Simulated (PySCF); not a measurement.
**F2Ni (NiF2) (triplet): density, localisation and related maps**

```xyz
3

Ni    0.0077   -0.0017   -0.0085
F     0.0076   -0.0018    1.6938
F     0.0079   -0.0017   -1.7109
```

Geometry: BP86-D3(BJ)/def2-SVP.

Method: DFT single point, gas phase, functional B3LYP (PySCF).

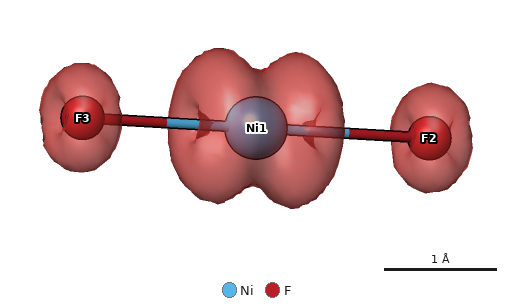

Figure 1. Isosurfaces of the spin density at +0.15 (red) and −0.15 e/Å³ (blue), seen from one side.

Where is the unpaired spin?

Answer. The unpaired spin (2 electrons) lies mostly on Ni1 (about 1.6), F2 (about 0.2) and F3 (about 0.2), in electrons by Hirshfeld's partition. Only one sign reaches the isovalue.

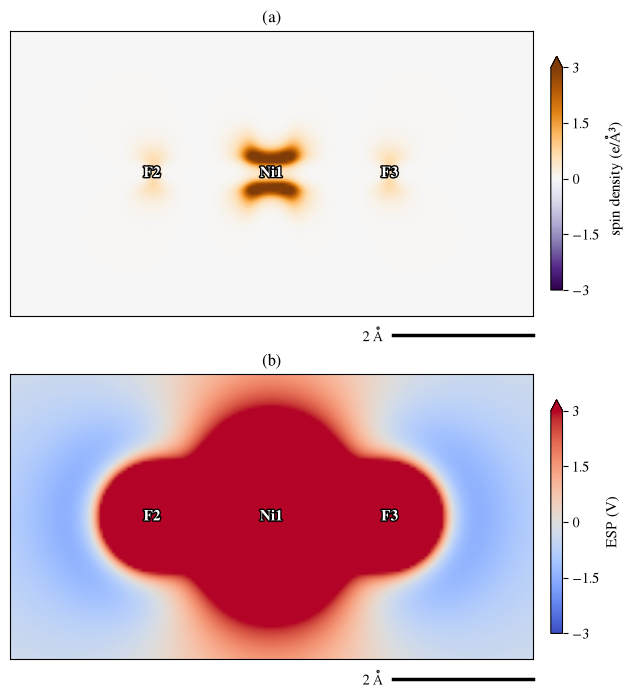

Figure 2. (a) spin density; (b) molecular electrostatic potential on a plane that holds the molecular axis.

What does the map show?

Answer. The section cuts through Ni and F sites.

Outside the dense part of the molecule the potential is most negative (−1.5 V) near F2 and F3.

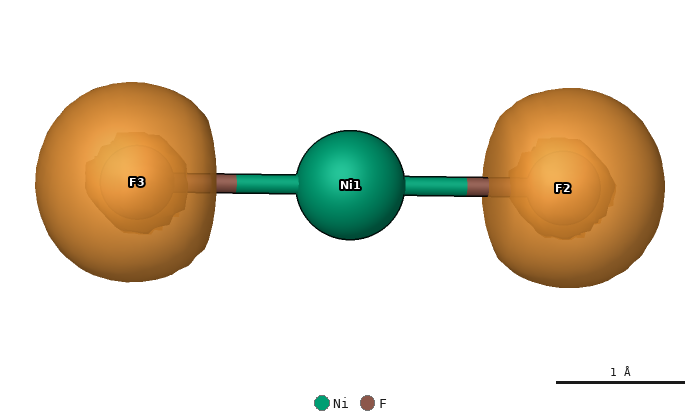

Figure 3. Isosurface of the electron localisation function at 0.75 (orange), seen from one side. Only the valence region is drawn (cores and ρ < 0.01 e/Å³ removed).

Describe the localisation domains.

Answer. The surface consists of two regions wrapped around F (the valence shell of each). Profiles from the grid: Ni–F (1.70 Å): the ELF peaks at about 0.85 in the valence shell of F, 0.6 Å from its nucleus, and drops to about 0.15 between the two atoms.

The PySCF run behind this (3 atoms in its input) took 26 s (wall time) on one thread of Arm Neoverse N1, with a peak memory of 0.33 GiB. The host was shared, so the time is rough.
